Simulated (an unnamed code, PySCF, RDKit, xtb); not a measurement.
# CH6NO3V: ranking a sample of isomers

Which of a sample of isomers of CH6NO3V is the most stable in the gas at 298.15 K, and what are its properties? The sample is small against all isomers, and the most stable one of this formula need not be in it. One structure proposed beforehand is put among the starts (marked given), to see whether the search confirms or beats it.

Plan: many cheap relaxations first (GFN2-xTB), then density-functional screening, relaxation at PBE0-D4/def2-SVP, vibrations (at GFN2-xTB) and a final energy. The numbers are computed, not measured.

1 further run of the same task is left out (set aside as unsound or not needed).

## Step 1: Possible bonding patterns

Isomers were drawn by moving bonds and hydrogen atoms under normal valences; this is a sample, not all of them. O–O, O–halogen and N–halogen bonds and N–N–N chains are not drawn. That gives 1 candidate.

```
label                    SMILES     spin
 c471  C[N]=[V]([OH])([OH])[OH]  singlet
```

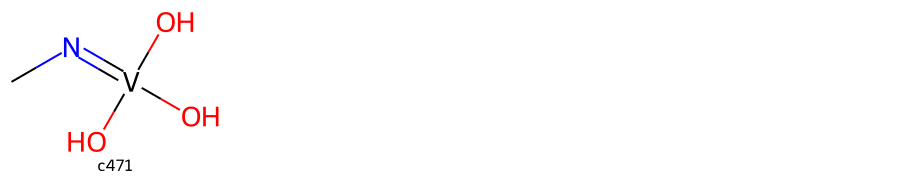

Structural formulas of the candidates.

Candidates are built by distance geometry, with a force field where one applies, in up to four conformers (letters a to d). 6 more come from a given structure, shaken or with two atoms exchanged.

## Step 2: Search with GFN2-xTB

All 8 starts are relaxed the same way. One of them, c272 (given structure shaken), in full:

Contents of start.xyz:

```xyz
12
c272
C     -0.980665    -1.372672     1.330806
N      0.789806    -0.996138     0.105232
O      2.464316     0.944070    -1.229814
O     -0.642884     0.415213    -1.830746
O      0.061513     1.974522     0.476737
V      0.971106     0.337011     0.243248
H      0.089315    -2.128241     1.612611
H     -1.459551    -1.809734     0.904544
H     -0.894031    -0.725062     1.831584
H      1.477704     1.900664    -1.895284
H     -0.009372    -0.809387    -1.978135
H     -1.229826     2.312042     0.578844
```

Command:

```sh
$ xtb start.xyz --gfn 2 --opt
```

Standard output, cut to the lines that bear on the results:

```text
* xtb version 6.7.1
[...]
          :  # basis functions                  36          :
[...]
          :  # electrons                        38          :
[...]
          :  Hamiltonian                  GFN2-xTB          :
[...]
          :  net charge                          0          :
          :  unpaired electrons                  0          :
[...]
   *** convergence criteria satisfied after 58 iterations ***
[...]
   *** GEOMETRY OPTIMIZATION CONVERGED AFTER 43 ITERATIONS ***
[...]
   *** convergence criteria satisfied after 3 iterations ***
[...]
         ::                     SUMMARY                     ::
         :::::::::::::::::::::::::::::::::::::::::::::::::::::
         :: total energy             -22.292262137670 Eh    ::
         :: gradient norm              0.000831144822 Eh/a0 ::
         :: HOMO-LUMO gap              3.462724758600 eV    ::
         ::.................................................::
         :: SCC energy               -22.476534061557 Eh    ::
         :: -> isotropic ES            0.103509197142 Eh    ::
         :: -> anisotropic ES          0.004479725093 Eh    ::
         :: -> anisotropic XC         -0.002364182188 Eh    ::
         :: -> dispersion             -0.006156033858 Eh    ::
         :: repulsion energy           0.184271923887 Eh    ::
         :: add. restraining           0.000000000000 Eh    ::
         :: total charge               0.000000000000 e     ::
         :::::::::::::::::::::::::::::::::::::::::::::::::::::
[...]
        19        2.0000           -0.3752994             -10.2124 (HOMO)
        20                         -0.2480466              -6.7497 (LUMO)
[...]
          | TOTAL ENERGY              -22.292262137670 Eh   |
          | GRADIENT NORM               0.000831144822 Eh/α |
          | HOMO-LUMO GAP               3.462724758600 eV   |
           -------------------------------------------------
[...]
```

## Step 3: Distinct minima at GFN2-xTB

8 of the 8 relaxations converged; the search merged 2 into others by its test of bonds and energy. 6 distinct structures remain:

```
label    start                         SMILES after     spin  energy (kcal/mol)           note
 c781  altered             C[N]=[V]([OH])([OH])[OH]  singlet                0.0               
c471b    drawn        [CH3][N][V]([OH])([OH])[OH] ‡  singlet                1.1               
 c225  altered        [CH3][O][V]([NH])([OH])[OH] ‡  singlet                7.9               
 c276  altered  [H][H].[OH][N]1[CH][V]1([OH])[OH] ‡  singlet               57.2  loosely bound
 c962  altered        [CH3][O][V]([NH])([OH])[OH] ‡  triplet               67.4               
 c401  altered        [NH3][C][V]([OH])([OH])[OH] ‡  singlet               88.9
```

‡ marks the bonded skeleton alone, with all bonds drawn single: no Lewis structure was assigned that passes a check against the bond lengths.

GFN2-xTB has no spin polarisation, so it can't rank spin states and is rough for open shells.

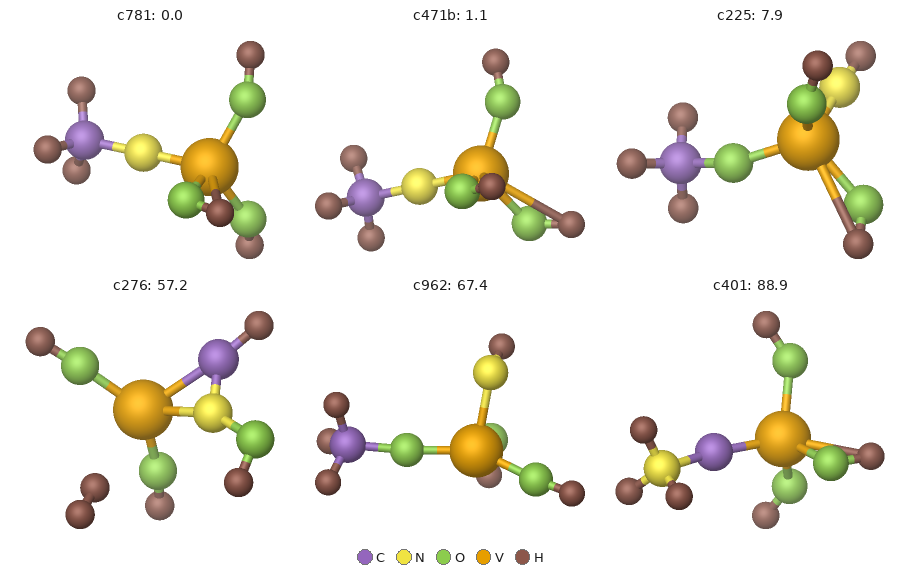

The 6 lowest minima that did not fall apart, with their GFN2-xTB energies in kcal/mol.

## Step 4: Screening with a density functional

A choice of the minima (the low ones first, few conformers of a pattern, up to a cap) and the lowest that fell apart get a single point at r2SCAN-D4/def2-SVP on the tight-binding geometry, and one at HF/STO-3G for comparison. Some singlets are also tried as triplets at the same geometry (label ending in t). The first, c781:

Contents of input.yaml:

```yaml
crystal:
  periodic: [false, false, false]
  atoms:
    - {symbol: C, position_ang: [-0.343346, -1.609566, 1.347337]}
    - {symbol: "N", position_ang: [-0.149412, -0.594519, 0.403496]}
    - {symbol: O, position_ang: [1.794027, 0.520524, -0.773202]}
    - {symbol: O, position_ang: [-0.602044, 0.122994, -2.105189]}
    - {symbol: O, position_ang: [-0.429621, 2.006830, -0.032777]}
    - {symbol: V, position_ang: [0.100311, 0.561399, -0.660654]}
    - {symbol: H, position_ang: [0.628183, -1.927332, 1.744546]}
    - {symbol: H, position_ang: [-0.835777, -2.475977, 0.885877]}
    - {symbol: H, position_ang: [-0.962098, -1.246834, 2.179728]}
    - {symbol: H, position_ang: [2.167879, 1.160720, -1.390573]}
    - {symbol: H, position_ang: [-1.108680, -0.507962, -2.617684]}
    - {symbol: H, position_ang: [-0.837555, 2.524255, 0.661378]}
basis:
  gaussian:
    orbitals: def2-SVP
hamiltonian:
  xc: r2scan
  dispersion: d4
scf:
  lower_state_search: "off"
output:
  orbitals: {seedname: orbitals}
```

Command:

```sh
$ dft run input.yaml --threads 2 --pin off --max-ram 6090MiB --events-out events.jsonl --progress --plain --runs-dir runs
```

Standard output, cut to the lines that bear on the results:

```text
Warning: RAYON_NUM_THREADS=2 ignored (pool sized by the plan → 2); use --threads N
Functional definition: r2SCAN
  name "r2SCAN"
[...]
1489 factors; their error is unknown
[...]
mean field -34441.83985397 eV, -1265.7142691158 hartree, gradient 6.1e-6 eV, S^2 0.000000; 0 other end points of the search recorded, 0 dependent functions left out
reference -34441.83988387 eV, -1265.7142702148 hartree; 33, 33 occupied and 98, 98 virtual orbitals, 1489 factors
Total energy: -34441.90460197 eV, -1265.7166485611 hartree
Checks for a lower state left out: stability, starts, cluster_reference, orbital_swaps, neighbouring_geometries, increment
```

Wall time 4.2 s (2 threads of Arm Neoverse V1, shared host); peak memory 0.17 GiB.

Relative energies in kcal/mol, each column from its lowest structure that stays in one piece:

```
 label                               SMILES     spin  GFN2-xTB  HF/STO-3G  r2SCAN-D4/def2-SVP
  c781             C[N]=[V]([OH])([OH])[OH]  singlet       0.0        2.1                 0.0
 c471b        [CH3][N][V]([OH])([OH])[OH] ‡  singlet       1.1        6.4                 3.4
  c225        [CH3][O][V]([NH])([OH])[OH] ‡  singlet       7.9        0.0                11.0
 c781t             C[N]=[V]([OH])([OH])[OH]  triplet         –          –                80.9
c471bt        [CH3][N][V]([OH])([OH])[OH] ‡  triplet         –          –                81.4
 c225t        [CH3][O][V]([NH])([OH])[OH] ‡  triplet         –          –                95.8
  c276  [H][H].[OH][N]1[CH][V]1([OH])[OH] ‡  singlet      57.2      156.0               132.3
```

‡ marks the bonded skeleton alone, with all bonds drawn single: no Lewis structure was assigned that passes a check against the bond lengths.

## Step 5: Relaxing the best candidates

3 candidates are relaxed at PBE0-D4/def2-SVP (chosen among the lowest in one piece). The first, c781:

Changes to input.yaml since step 4:

```diff
@@ -16,10 +16,5 @@
 basis:
-  gaussian:
-    orbitals: def2-SVP
-hamiltonian:
-  xc: r2scan
-  dispersion: d4
-scf:
-  lower_state_search: "off"
-output:
-  orbitals: {seedname: orbitals}
+  gaussian: {orbitals: def2-SVP}
+hamiltonian: {xc: {name: PBE0}, dispersion: d4}
+scf: {lower_state_search: "off"}
+relax: {f_tol: 0.006}
```

Command:

```sh
$ dft run input.yaml --threads 2 --pin off --max-ram 6090MiB --events-out events.jsonl --progress --plain --runs-dir runs
```

Standard output, cut to the lines that bear on the results:

```text
Warning: RAYON_NUM_THREADS=2 ignored (pool sized by the plan → 2); use --threads N
[...]
Functional definition: PBE0
  name "PBE0"
[...]
1468 factors; integrals over basis functions are off by at most 2.7e-4 eV
[...]
mean field -34430.80619874 eV, -1265.3087897650 hartree, gradient 7.3e-6 eV, S^2 0.000000; 0 other end points of the search recorded, 0 dependent functions left out
[...]
Atom 8 at    -0.906620    -1.213414     2.234293 Å, force     0.002713     0.000960    -0.003373 eV/Å
Atom 9 at     2.232674     1.241249    -1.426330 Å, force    -0.000743     0.000364    -0.001400 eV/Å
Atom 10 at    -1.049141    -0.655751    -2.413777 Å, force     0.000416     0.000648     0.000017 eV/Å
Atom 11 at    -0.841634     2.265371     0.768077 Å, force     0.000045     0.000079    -0.000638 eV/Å
Dipole moment:    -0.266148    -0.327611     0.319211 e Å
Checks for a lower state left out: stability, starts, cluster_reference, orbital_swaps, neighbouring_geometries, increment
```

Wall time 60 s (2 threads of Arm Neoverse V1, shared host); peak memory 0.34 GiB.

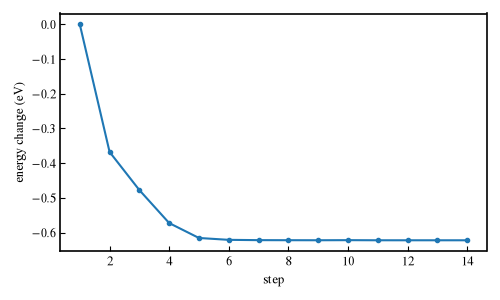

Energy along the run, all evaluated steps.

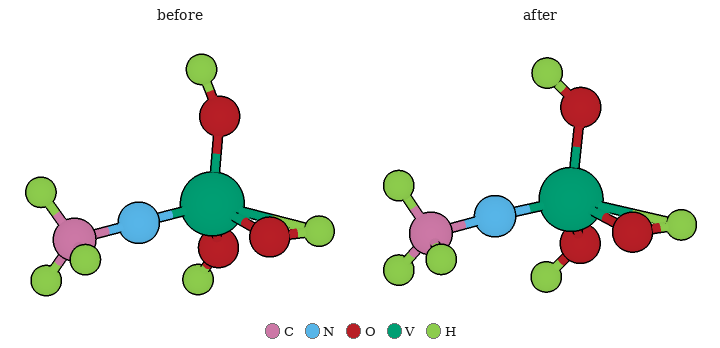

Before and after, at one scale.

After the run. Bond lengths: C1–N2 1.411 Å, N2–V6 1.599 Å, O3–V6 1.779 Å, O4–V6 1.762 Å, O5–V6 1.762 Å, C1–H7 1.105 Å, C1–H8 1.105 Å, C1–H9 1.105 Å, O3–H10 0.968 Å, O4–H11 0.962 Å, O5–H12 0.962 Å. Some angles: C1–N2–V6 175.3°, N2–V6–O3 104.6°, N2–V6–O4 109.9°, N2–V6–O5 109.9°, O3–V6–O4 111.3°, O3–V6–O5 111.2°, O4–V6–O5 109.9°, N2–C1–H7 110.7°, N2–C1–H8 111.1°, N2–C1–H9 111.1°.

## Step 6: Ranking at PBE0-D4/def2-SVP

```
label     spin  r2SCAN-D4/def2-SVP (kcal/mol)  PBE0-D4/def2-SVP, relaxed (kcal/mol)  time
 c781  singlet                            0.0                                   0.0  60 s
c471b  singlet                            3.4                                   4.0  56 s
 c225  singlet                           11.0                                   9.7  76 s
```

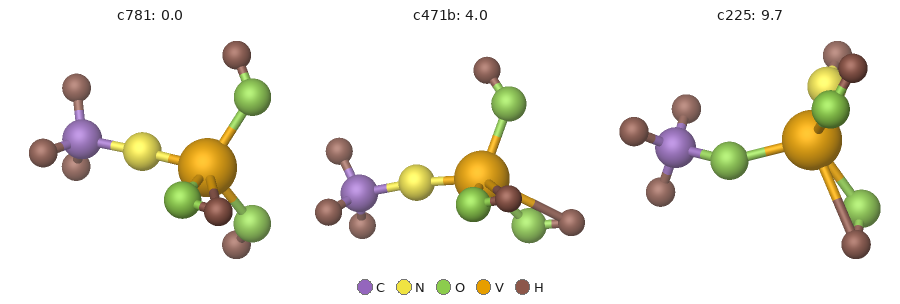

The relaxed structures, with energies at PBE0-D4/def2-SVP in kcal/mol.

## Step 7: Harmonic analysis of the finalists

The lowest few go on as finalists. In this search the thermal terms come from GFN2-xTB at its own nearest minimum. The first, c781:

Contents of start.xyz:

```xyz
12
c781
C     -0.380198    -1.589169     1.338517
N     -0.201689    -0.563929     0.385360
O      1.904629     0.579620    -0.800581
O     -0.611157     0.181578    -2.232304
O     -0.473484     2.129676    -0.110521
V      0.129942     0.577162    -0.683916
H      0.594377    -1.996709     1.661694
H     -0.975833    -2.421152     0.921772
H     -0.906620    -1.213414     2.234293
H      2.232674     1.241249    -1.426330
H     -1.049141    -0.655751    -2.413777
H     -0.841634     2.265371     0.768077
```

Command:

```sh
$ xtb start.xyz --gfn 2 --ohess tight
```

Standard output, cut to the lines that bear on the results:

```text
[...]
         ::                     SUMMARY                     ::
         :::::::::::::::::::::::::::::::::::::::::::::::::::::
         :: total energy             -22.292277542131 Eh    ::
         :: gradient norm              0.000220929453 Eh/a0 ::
         :: HOMO-LUMO gap              3.463057306424 eV    ::
         ::.................................................::
         :: SCC energy               -22.476713273686 Eh    ::
         :: -> isotropic ES            0.103514082268 Eh    ::
         :: -> anisotropic ES          0.004495997566 Eh    ::
         :: -> anisotropic XC         -0.002362189426 Eh    ::
         :: -> dispersion             -0.006157386519 Eh    ::
         :: repulsion energy           0.184435731555 Eh    ::
         :: add. restraining           0.000000000000 Eh    ::
         :: total charge              -0.000000000000 e     ::
         :::::::::::::::::::::::::::::::::::::::::::::::::::::
[...]
          | TOTAL ENERGY              -22.292277542208 Eh   |
          | TOTAL ENTHALPY            -22.204434452491 Eh   |
          | TOTAL FREE ENERGY         -22.249825202627 Eh   |
          | GRADIENT NORM               0.000220703460 Eh/α |
[...]
```

## Step 8: Thermal terms of the finalists

As xtb prints them, at 298.15 K, with its own treatment of low modes:

```
label                         SMILES     spin  lowest mode (cm⁻¹)  zero-point (kcal/mol)  G − E (kcal/mol)
 c781       C[N]=[V]([OH])([OH])[OH]  singlet                  40                   48.2              26.6
c471b  [CH3][N][V]([OH])([OH])[OH] ‡  singlet                  45                   48.1              26.6
 c225  [CH3][O][V]([NH])([OH])[OH] ‡  singlet                  60                   48.2              26.6
```

‡ marks the bonded skeleton alone, with all bonds drawn single: no Lewis structure was assigned that passes a check against the bond lengths.

## Step 9: The final energy

Single points at CCSD(T)/def2-SVP + MP2/def2-TZVPP - MP2/def2-SVP on the refined geometries decide the order.

c781, CCSD(T)/def2-SVP:

Contents of input.yaml:

```yaml
crystal:
  periodic: [false, false, false]
  atoms:
    - {symbol: C, position_ang: [-0.380198, -1.589169, 1.338517]}
    - {symbol: "N", position_ang: [-0.201689, -0.563929, 0.385360]}
    - {symbol: O, position_ang: [1.904629, 0.579620, -0.800581]}
    - {symbol: O, position_ang: [-0.611157, 0.181578, -2.232304]}
    - {symbol: O, position_ang: [-0.473484, 2.129676, -0.110521]}
    - {symbol: V, position_ang: [0.129942, 0.577162, -0.683916]}
    - {symbol: H, position_ang: [0.594377, -1.996709, 1.661694]}
    - {symbol: H, position_ang: [-0.975833, -2.421152, 0.921772]}
    - {symbol: H, position_ang: [-0.906620, -1.213414, 2.234293]}
    - {symbol: H, position_ang: [2.232674, 1.241249, -1.426330]}
    - {symbol: H, position_ang: [-1.049141, -0.655751, -2.413777]}
    - {symbol: H, position_ang: [-0.841634, 2.265371, 0.768077]}
basis:
  gaussian:
    orbitals: def2-SVP
correlation:
  method: ccsd_t
  frozen_orbitals: {H: 0, C: 1, "N": 1, V: 5, O: 1}
```

Command:

```sh
$ dft run input.yaml --threads 2 --pin off --max-ram 6090MiB --events-out events.jsonl --progress --plain --runs-dir runs
```

Standard output, cut to the lines that bear on the results:

```text
Warning: RAYON_NUM_THREADS=2 ignored (pool sized by the plan → 2); use --threads N
Functional definition: HF
  name "HF"
[...]
1341 factors; integrals over basis functions are off by at most 1.1e-3 eV
[...]
mean field -34364.34804681 eV, -1262.8664977285 hartree, gradient 3.0e-6 eV, S^2 0.000000; 0 other end points of the search recorded, 0 dependent functions left out; unrestricted orbitals would lower it
[...]
reference -34364.34804681 eV, -1262.8664977285 hartree; 23, 23 occupied and 98, 98 virtual orbitals, 1341 factors
second order -37.94781508 eV of doubles, -0.00000000 eV of singles
cycle   1  -32.44750044 eV  change     5.5e0 eV  update   4.4e-1
[...]
cycle  14  -36.09721522 eV  change    1.9e-5 eV  update   1.9e-5
perturbative correction -2.12265116 eV, -0.0780059912 hartree
Total energy: -34402.56791318 eV, -1264.2710519114 hartree
```

Run time: 68 s. Hardware: 2 threads of Arm Neoverse V1, shared host; peak memory 1 GiB.

## Step 10: c781 at MP2/def2-TZVPP

Changes to input.yaml since step 9:

```diff
@@ -4,3 +4,3 @@
     - {symbol: C, position_ang: [-0.380198, -1.589169, 1.338517]}
-    - {symbol: "N", position_ang: [-0.201689, -0.563929, 0.385360]}
+    - {symbol: N, position_ang: [-0.201689, -0.563929, 0.385360]}
     - {symbol: O, position_ang: [1.904629, 0.579620, -0.800581]}
@@ -16,6 +16,3 @@
 basis:
-  gaussian:
-    orbitals: def2-SVP
-correlation:
-  method: ccsd_t
-  frozen_orbitals: {H: 0, C: 1, "N": 1, V: 5, O: 1}
+  gaussian: {orbitals: def2-TZVPP}
+correlation: {method: mp2, frozen_orbitals: {H: 0, C: 1, "N": 1, V: 5, O: 1}}
```

Command:

```sh
$ dft run input.yaml --threads 2 --pin off --max-ram 6090MiB --events-out events.jsonl --progress --plain --runs-dir runs
```

Standard output, cut to the lines that bear on the results:

```text
Warning: RAYON_NUM_THREADS=2 ignored (pool sized by the plan → 2); use --threads N
[... 2 set-up lines as earlier in the session ...]
[...]
1925 factors; integrals over basis functions are off by at most 9.4e-4 eV
[...]
mean field -34379.12453956 eV, -1263.4095238212 hartree, gradient 2.8e-6 eV, S^2 0.000000; 0 other end points of the search recorded, 0 dependent functions left out; unrestricted orbitals would lower it
10 core orbitals not correlated: weight in the atoms' cores, before any rotation towards them, 1.000 or more for the frozen orbitals, at most 0.000 for the correlated occupied ones
reference -34379.12453956 eV, -1263.4095238212 hartree; 23, 23 occupied and 270, 270 virtual orbitals, 1925 factors
second order -48.59439815 eV of doubles, -0.00000000 eV of singles
Total energy: -34427.71893771 eV, -1265.1953350147 hartree
```

Run time: 26 s. Hardware: 2 threads of Arm Neoverse V1, shared host; peak memory 0.98 GiB.

## Step 11: c471b at CCSD(T)/def2-SVP

Contents of input.yaml:

```yaml
crystal:
  periodic: [false, false, false]
  atoms:
    - symbol: C
      position_ang: [0.265497, 0.342414, -0.998367]
    - symbol: N
      position_ang: [-0.509542, 0.114530, 0.157869]
    - symbol: O
      position_ang: [-0.378387, -1.457204, 2.343464]
    - symbol: O
      position_ang: [-1.801380, 1.077678, 2.412165]
    - symbol: O
      position_ang: [-2.852443, -1.073410, 0.761899]
    - symbol: V
      position_ang: [-1.384293, -0.316653, 1.421349]
    - symbol: H
      position_ang: [-0.279862, 0.023242, -1.904329]
    - symbol: H
      position_ang: [1.214433, -0.220858, -0.950700]
    - symbol: H
      position_ang: [0.509346, 1.414441, -1.106758]
    - symbol: H
      position_ang: [-0.737640, -1.696890, 3.208526]
    - symbol: H
      position_ang: [-1.534678, 1.980945, 2.214738]
    - symbol: H
      position_ang: [-3.534201, -1.262715, 1.420846]
basis:
  gaussian:
    orbitals: def2-SVP
correlation:
  method: ccsd_t
  frozen_orbitals: {H: 0, C: 1, "N": 1, V: 5, O: 1}
```

Command:

```sh
$ dft run input.yaml --threads 2 --pin off --max-ram 6090MiB --events-out events.jsonl --progress --plain --runs-dir runs
```

Standard output, cut to the lines that bear on the results:

```text
Warning: RAYON_NUM_THREADS=2 ignored (pool sized by the plan → 2); use --threads N
[... 2 set-up lines as earlier in the session ...]
[...]
1339 factors; integrals over basis functions are off by at most 1.3e-3 eV
[...]
mean field -34364.19240950 eV, -1262.8607781631 hartree, gradient 3.0e-6 eV, S^2 0.000000; 0 other end points of the search recorded, 0 dependent functions left out; unrestricted orbitals would lower it
[...]
reference -34364.19240950 eV, -1262.8607781631 hartree; 23, 23 occupied and 98, 98 virtual orbitals, 1339 factors
second order -37.93704603 eV of doubles, -0.00000000 eV of singles
cycle   1  -32.48771214 eV  change     5.4e0 eV  update   4.4e-1
[...]
cycle  15  -36.09106619 eV  change    4.3e-5 eV  update   1.2e-5
perturbative correction -2.10356405 eV, -0.0773045530 hartree
Total energy: -34402.38703974 eV, -1264.2644049350 hartree
```

It took 1.8 min on 2 threads of Arm Neoverse V1, shared host; peak memory 1 GiB.

For c781, c471b, c225 the log finds that unrestricted Hartree-Fock orbitals lie lower, a sign to watch the closed-shell reference there.

(Continued in part 2 of 2.)
